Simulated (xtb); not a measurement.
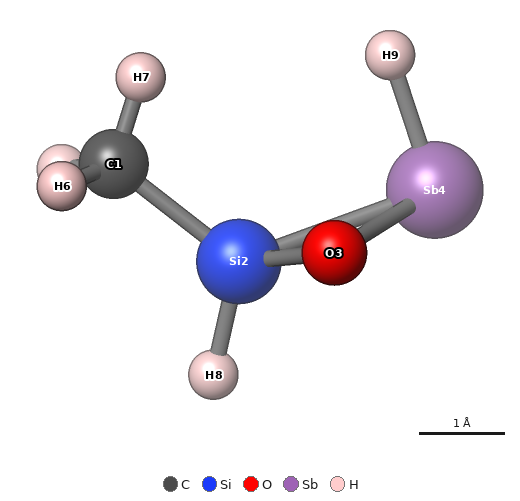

*The structure as given in the input (ball-and-stick view, seen on its broad side; atoms are numbered from 1 in the order of the input). Sticks mark near contacts.*

Bond lengths as drawn: C–H 1.09 Å, C–Si 1.89 Å, H–Sb 1.73 Å, H–Si 1.46 Å, O–Sb 2.22 Å, O–Si 1.58 Å and Sb–Si 2.56 Å.

## Geometry relaxation of CH$_{5}$OSbSi (part 1 of 5)

System: CH$_{5}$OSbSi.
Method: GFN1-xTB (xtb 6.7.1 later snapshot).

The input holds or restrains some coordinates. The geometry comes from this level: GFN2-xTB.

The input (geom.xyz)
```
9

C      0.061410     1.295890     0.252610
Si    -0.385690    -0.514860     0.556310
O      0.763460    -1.594890     0.569420
Sb    -0.232430    -2.270430    -1.294800
H     -0.825470     1.903930     0.106710
H      0.604820     1.697220     1.103230
H      0.696350     1.396290    -0.622560
H     -1.460540    -0.729870     1.513580
H      0.778100    -1.183300    -2.184500
```

File input.inp
```
$chrg 0
$spin 0
$constrain
   force constant=0.5
   dihedral: 3, 2, 1, 6, 20.4
$end
```

Machine: 1 thread of Arm Neoverse V2, 24 GiB of memory available, shared host.

Launch command:
```bash
xtb geom.xyz --gfn 1 -I input.inp --opt vtight > out.txt 2> xtb.err
```

What the program printed
```
* xtb version 6.7.1
   ID    Z sym.   atoms
    1    6 C      1
    2   14 Si     2
    3    8 O      3
    4   51 Sb     4
    5    1 H      5-9
constraining angle 3 2 1 6 to   20.4000000°, actual value:  -69.5833129°

           -------------------------------------------------
          |                Calculation Setup                |
           -------------------------------------------------

          program call               : xtb geom.xyz --gfn 1 -I input.inp --opt vtight
          coordinate file            : geom.xyz
          omp threads                :                     1

           -------------------------------------------------
          |                 G F N 1 - x T B                 |
           -------------------------------------------------

      * Hamiltonian:
        H0-scaling (s, p, d)           1.850000    2.250000    2.000000
        zeta-weighting                 0.000000
      * Dispersion:
        s8                             2.400000
        a1                             0.630000
        a2                             5.000000
        s9                             0.000000
      * Repulsion:
        kExp                           1.500000
        rExp                           1.000000
      * Coulomb:
        alpha                          2.000000
        third order                    atomic
        anisotropic                    false
      * Halogen bond correction:
        rad-scale                      1.300000
        damping                        0.440000

          ...................................................
          :                      SETUP                      :
          :.................................................:
          :  # basis functions                  38          :
          :  # atomic orbitals                  36          :
          :  # shells                           20          :
          :  # electrons                        24          :
          :  # halogen bonds                     0          :
          :  max. iterations                   250          :
          :  Hamiltonian                  GFN1-xTB          :
          :  restarted?                      false          :
          :  GBSA solvation                  false          :
          :  PC potential                    false          :
          :  electronic temp.          300.0000000     K    :
          :  accuracy                    1.0000000          :
          :  -> integral cutoff          0.2500000E+02      :
          :  -> integral neglect         0.1000000E-07      :
          :  -> SCF convergence          0.1000000E-05 Eh   :
          :  -> wf. convergence          0.2000000E-04 e    :
          :  Broyden damping             0.4000000          :
          :  net charge                          0          :
          :  unpaired electrons                  0          :
          ...................................................

 iter      E             dE          RMSdq      gap      omega  full diag
   1    -13.9816512 -0.139817E+02  0.725E+00    2.66       0.0  T
   2    -13.9895854 -0.793427E-02  0.413E+00    2.68       1.0  T
   3    -13.9158810  0.737044E-01  0.343E+00    2.94       1.0  T
   4    -14.0155644 -0.996834E-01  0.604E-01    2.63       1.0  T
   5    -14.0203570 -0.479260E-02  0.113E-01    2.67       1.0  T
   6    -14.0203965 -0.394719E-04  0.250E-02    2.67       1.3  T
   7    -14.0203981 -0.156315E-05  0.110E-02    2.67       3.0  T
   8    -14.0203994 -0.126873E-05  0.273E-03    2.67      12.2  T
   9    -14.0203994 -0.246116E-07  0.125E-03    2.67      26.6  T
  10    -14.0203994 -0.561817E-08  0.213E-04    2.67     156.3  T
  11    -14.0203994 -0.383928E-09  0.902E-06    2.67    3695.1  T
  12    -14.0203994 -0.852651E-12  0.228E-06    2.67   14646.6  T

   *** convergence criteria satisfied after 12 iterations ***

         #    Occupation            Energy/Eh            Energy/eV
      -------------------------------------------------------------
         1        2.0000           -0.8507816             -23.1509
       ...           ...                  ...                  ...
         6        2.0000           -0.5081716             -13.8281
         7        2.0000           -0.5025825             -13.6760
         8        2.0000           -0.5001122             -13.6087
         9        2.0000           -0.4817159             -13.1082
        10        2.0000           -0.4508969             -12.2695
        11        2.0000           -0.4335218             -11.7967
        12        2.0000           -0.3639139              -9.9026 (HOMO)
        13                         -0.2656676              -7.2292 (LUMO)
        14                         -0.2199953              -5.9864
        15                         -0.1900903              -5.1726
        16                         -0.1561282              -4.2485
        17                         -0.1286971              -3.5020
       ...                                ...                  ...
        36                          1.6114512              43.8498
      -------------------------------------------------------------
                  HL-Gap            0.0982464 Eh            2.6734 eV
             Fermi-level           -0.3147907 Eh           -8.5659 eV

 SCC (total)                   0 d,  0 h,  0 min,  0.006 sec
 SCC setup                      ...        0 min,  0.000 sec (  0.935%)
 Dispersion                     ...        0 min,  0.000 sec (  0.407%)
 classical contributions        ...        0 min,  0.000 sec (  0.081%)
 integral evaluation            ...        0 min,  0.001 sec ( 20.929%)
 iterations                     ...        0 min,  0.003 sec ( 40.491%)
 molecular gradient             ...        0 min,  0.002 sec ( 35.861%)
 printout                       ...        0 min,  0.000 sec (  1.135%)

         :::::::::::::::::::::::::::::::::::::::::::::::::::::
         ::                     SUMMARY                     ::
         :::::::::::::::::::::::::::::::::::::::::::::::::::::
         :: total energy             -13.416832594323 Eh    ::
         :: gradient norm              0.569940597800 Eh/a0 ::
         :: HOMO-LUMO gap              2.673419702846 eV    ::
         ::.................................................::
         :: SCC energy               -14.020399383988 Eh    ::
         :: -> electrostatic           0.057104201723 Eh    ::
         :: repulsion energy           0.106909396256 Eh    ::
         :: dispersion energy         -0.003196983926 Eh    ::
         :: halogen bond corr.         0.000000000000 Eh    ::
         :: add. restraining           0.499854377335 Eh    ::
         :: total charge              -0.000000000000 e     ::
         :::::::::::::::::::::::::::::::::::::::::::::::::::::

      -----------------------------------------------------------
     |                   =====================                   |
     |                        A N C O P T                        |
     |                   =====================                   |
     |               Approximate Normal Coordinate               |
     |                Rational Function Optimizer                |
      -----------------------------------------------------------

          ...................................................
          :                      SETUP                      :
          :.................................................:
          :   optimization level         verytight          :
          :   max. optcycles                   200          :
          :   ANC micro-cycles                  20          :
          :   degrees of freedom                21          :
          :.................................................:
          :   RF solver                   davidson          :
          :   write xtbopt.log                true          :
          :   linear?                        false          :
          :   energy convergence         0.1000000E-06 Eh   :
          :   grad. convergence          0.2000000E-03 Eh/α :
          :   maximum RF displ.          1.0000000          :
          :   Hlow (freq-cutoff)         0.1000000E-01      :
          :   Hmax (freq-cutoff)         5.0000000          :
          :   S6 in model hess.         20.0000000          :
          ...................................................

generating ANC from exact Hessian ...
Using Lindh-Hessian (1995)
 Shifting diagonal of input Hessian by   0.15345247360972752
 Lowest  eigenvalues of input Hessian
    0.010000    0.131970    0.000000    0.000000    0.000000    0.000000
    0.000000    0.000000    0.154076    0.155663    0.156705    0.163759
    0.171920    0.193011    0.210027    0.235712    0.243261    0.282787
 Highest eigenvalues
    0.510207    0.672066    1.006465    1.123043    1.496135    2.003145

........................................................................
.............................. CYCLE    1 ..............................
........................................................................

 iter      E             dE          RMSdq      gap      omega  full diag
   1    -14.0203994 -0.140204E+02  0.190E-07    2.67       0.0  T
   2    -14.0203994  0.124345E-13  0.108E-07    2.67  100000.0  T
   3    -14.0203994 -0.266454E-13  0.884E-08    2.67  100000.0  T
     SCC iter.                  ...        0 min,  0.001 sec
     gradient                   ...        0 min,  0.002 sec
 * total energy  :   -13.4168326 Eh     change       -0.9237056E-13 Eh
   gradient norm :     0.5699406 Eh/α   predicted     0.0000000E+00 (-100.00%)
   displ. norm   :     0.8942693 α      lambda       -0.4742505E+00
   maximum displ.:     0.7500893 α      in ANC's #1, #10, #16, ...

........................................................................
.............................. CYCLE    2 ..............................
........................................................................

 iter      E             dE          RMSdq      gap      omega  full diag
   1    -13.9635039 -0.139635E+02  0.980E-01    2.76       0.0  T
   2    -13.9597419  0.376203E-02  0.971E-01    2.50       1.0  T
   3    -13.9751041 -0.153623E-01  0.236E-01    2.61       1.0  T
   4    -13.9752141 -0.109919E-03  0.124E-01    2.61       1.0  T
   5    -13.9753069 -0.927980E-04  0.522E-02    2.60       1.0  T
   6    -13.9753231 -0.162043E-04  0.624E-03    2.60       5.3  T
   7    -13.9753234 -0.312138E-06  0.158E-03    2.60      21.2  T
   8    -13.9753234 -0.127970E-07  0.268E-04    2.60     124.6  T
   9    -13.9753234 -0.347876E-09  0.747E-05    2.60     446.1  T
  10    -13.9753234 -0.511893E-10  0.213E-05    2.60    1563.8  T
     SCC iter.                  ...        0 min,  0.002 sec
     gradient                   ...        0 min,  0.002 sec
 * total energy  :   -13.8025892 Eh     change       -0.3857566E+00 Eh
   gradient norm :     0.2144639 Eh/α   predicted    -0.4267584E+00 (  10.63%)
   displ. norm   :     0.7908853 α      lambda       -0.1475693E+00
   maximum displ.:     0.7278787 α      in ANC's #1, #16, #2, ...

........................................................................
.............................. CYCLE    3 ..............................
........................................................................

 iter      E             dE          RMSdq      gap      omega  full diag
   1    -13.8894689 -0.138895E+02  0.538E-01    2.07       0.0  T
   2    -13.8897631 -0.294183E-03  0.318E-01    2.04       1.0  T
   3    -13.8887825  0.980590E-03  0.328E-01    2.12       1.0  T
   4    -13.8901400 -0.135756E-02  0.628E-02    2.07       1.0  T
   5    -13.8901463 -0.621247E-05  0.143E-02    2.07       2.3  T
   6    -13.8901465 -0.273765E-06  0.416E-03    2.07       8.0  T
   7    -13.8901465 -0.127172E-07  0.151E-03    2.07      22.1  T
   8    -13.8901466 -0.249669E-07  0.625E-04    2.07      53.3  T
   9    -13.8901466 -0.340395E-08  0.214E-05    2.07    1554.3  T
  10    -13.8901466 -0.447109E-11  0.536E-06    2.07    6215.5  T
     SCC iter.                  ...        0 min,  0.002 sec
     gradient                   ...        0 min,  0.002 sec
 * total energy  :   -13.7938151 Eh     change        0.8774118E-02 Eh
   gradient norm :     0.3530096 Eh/α   predicted    -0.1199369E+00 (*******%)
   displ. norm   :     0.3452586 α      lambda       -0.1060593E+00
   maximum displ.:     0.3000273 α      in ANC's #1, #6, #18, ...

........................................................................
.............................. CYCLE    4 ..............................
........................................................................

 iter      E             dE          RMSdq      gap      omega  full diag
   1    -13.9413971 -0.139414E+02  0.434E-01    2.16       0.0  T
   2    -13.9409688  0.428363E-03  0.353E-01    2.22       1.0  T
   3    -13.9420710 -0.110225E-02  0.206E-01    2.18       1.0  T
   4    -13.9423241 -0.253060E-03  0.499E-02    2.19       1.0  T
   5    -13.9423387 -0.145699E-04  0.194E-02    2.19       1.7  T
   6    -13.9423413 -0.259260E-05  0.442E-03    2.19       7.5  T
   7    -13.9423413 -0.962636E-07  0.128E-03    2.19      26.1  T
   8    -13.9423414 -0.205517E-08  0.241E-04    2.19     138.5  T
   9    -13.9423414 -0.419449E-09  0.205E-05    2.19    1629.7  T
  10    -13.9423414 -0.833111E-12  0.263E-06    2.19   12687.4  T
     SCC iter.                  ...        0 min,  0.002 sec
     gradient                   ...        0 min,  0.002 sec
 * total energy  :   -13.8532165 Eh     change       -0.5940138E-01 Eh
   gradient norm :     0.0787949 Eh/α   predicted    -0.5935097E-01 (  -0.08%)
   displ. norm   :     0.2968622 α      lambda       -0.1525878E-01
   maximum displ.:     0.1479245 α      in ANC's #10, #14, #7, ...

........................................................................
.............................. CYCLE    5 ..............................
........................................................................

 iter      E             dE          RMSdq      gap      omega  full diag
   1    -13.9679167 -0.139679E+02  0.173E-01    2.49       0.0  T
   2    -13.9680661 -0.149423E-03  0.104E-01    2.50       1.0  T
   3    -13.9681189 -0.528554E-04  0.818E-02    2.48       1.0  T
   4    -13.9681858 -0.668692E-04  0.223E-02    2.49       1.5  T
   5    -13.9681859 -0.613390E-07  0.736E-03    2.49       4.5  T
   6    -13.9681861 -0.193581E-06  0.207E-03    2.49      16.1  T
   7    -13.9681861 -0.395703E-07  0.347E-04    2.49      96.2  T
   8    -13.9681861 -0.241622E-09  0.796E-05    2.49     418.9  T
   9    -13.9681861 -0.333404E-10  0.172E-05    2.49    1933.8  T
     SCC iter.                  ...        0 min,  0.002 sec
     gradient                   ...        0 min,  0.002 sec
 * total energy  :   -13.8624118 Eh     change       -0.9195346E-02 Eh
   gradient norm :     0.0609222 Eh/α   predicted    -0.8301742E-02 (  -9.72%)
   displ. norm   :     0.3260564 α      lambda       -0.1151271E-01
   maximum displ.:     0.1565236 α      in ANC's #2, #10, #6, ...

........................................................................
.............................. CYCLE    6 ..............................
........................................................................
```

Run time: the xtb run behind this (9 atoms in its input) needed 0.17 s of wall time on one thread of Arm Neoverse V2. The machine was shared, so the time is rough.
